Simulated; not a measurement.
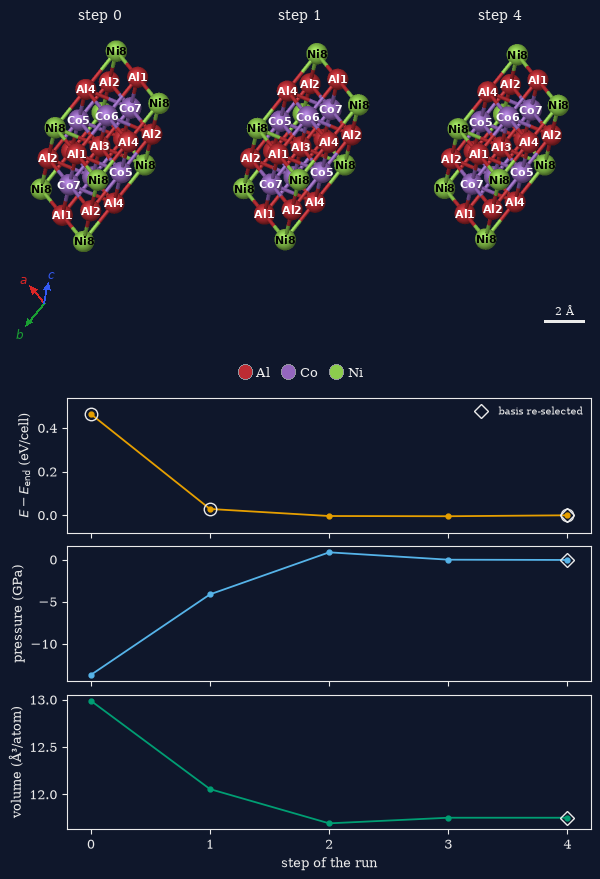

Frames of a relaxation of crystalline Al₄Co₃Ni (a generated structure, set up in Im-3m) (coarse preliminary run), marked on the history of the run. A ball-and-stick model of the cell of the calculation, seen from a free direction.

All numbers below come from DFT PBE, scalar-relativistic, plane waves, PAW.

Input file:
```yaml
crystal:
  lattice:
    - [-2.96171058, 2.96171058, 2.96171058]
    - [2.96171058, -2.96171058, 2.96171058]
    - [2.96171058, 2.96171058, -2.96171058]
  atoms:
    - { symbol: Al, position: [0.5, 0.0, 0.0] }
    - { symbol: Al, position: [0.0, 0.0, 0.5] }
    - { symbol: Al, position: [0.5, 0.5, 0.5] }
    - { symbol: Al, position: [0.0, 0.5, 0.0] }
    - { symbol: Co, position: [0.0, 0.5, 0.5], spin: -3.0 }
    - { symbol: Co, position: [0.5, 0.5, 0.0], spin: -3.0 }
    - { symbol: Co, position: [0.5, 0.0, 0.5], spin: 3.0 }
    - { symbol: Ni, position: [0.0, 0.0, 0.0], spin: 2.0 }
basis:
  ecutwfc: 420
kpoints:
  mp_grid: { grid: [4, 4, 4] }
hamiltonian:
  xc: pbe
scf:
  occupations: { method: gaussian, width: 0.1 }
  lower_state_search: "off"
output:
  forces: true
  stress: true
  eigenvalues: true
  populations: true
magnetization:
  spin_polarized: true
relax:
  adjacent_minimum: "off"
  f_tol: 0.04
  max_steps: 70
  cell: { stress_tol: 0.4 }
```

Run as
```bash
dft run input.yaml --threads 1 --pin off --max-ram 2560MiB --backend cpu --events-out ev --progress --plain --runs-dir out
```

### Describe the path.

The atoms keep their places relative to the cell (all moves are under 0.005 Å). Cell: a = b = c 5.130 → 4.962 Å (−3.3 %). Volume −9.5 %. Some distances before and after: Al1–Ni8 2.565 → 2.481 Å, Al1–Co5 2.565 → 2.481 Å. The space group (tolerance 0.01 Å) goes from Im-3m (No. 229) to I4/mmm (No. 139). After 3 accepted moves (4 points after the start) the energy has fallen by 0.464 eV per cell of the calculation. All forces vanish by symmetry, so only the cell relaxes. The pressure goes from −13.67 to −0.03 GPa. At 1 point the geometry stayed and the basis and grid were re-selected for the new cell (energy shift of 4.3 meV per cell of the calculation at most each time). The program noted that the starting moments weren't kept. The run may lie on a higher electronic state than the lowest, so the end point isn't shown to be the ground-state structure. From step 0 to 1: volume −7.2 %, energy −0.435 eV per cell of the calculation. From step 1 to 4: volume −2.5 %, energy −29.0 meV per cell of the calculation.

```json
{"step": "0", "E − E(0), meV/atom": "0.00", "pressure, GPa": "-13.67", "volume, Å³/atom": "12.990", "note": ""}
{"step": "1", "E − E(0), meV/atom": "-54.38", "pressure, GPa": "-4.11", "volume, Å³/atom": "12.057", "note": ""}
{"step": "2", "E − E(0), meV/atom": "-58.42", "pressure, GPa": "0.87", "volume, Å³/atom": "11.695", "note": ""}
{"step": "3", "E − E(0), meV/atom": "-58.54", "pressure, GPa": "0.00", "volume, Å³/atom": "11.754", "note": ""}
{"step": "4", "E − E(0), meV/atom": "-58.00", "pressure, GPa": "-0.03", "volume, Å³/atom": "11.754", "note": "same geometry, new basis"}
```

The PBE cell relaxation behind this (8 atoms in its input) needed 2 min of wall time on one thread of Intel Xeon at 2.7 GHz, with a peak memory of 0.53 GiB. The host was shared with other jobs. The program was a development build.
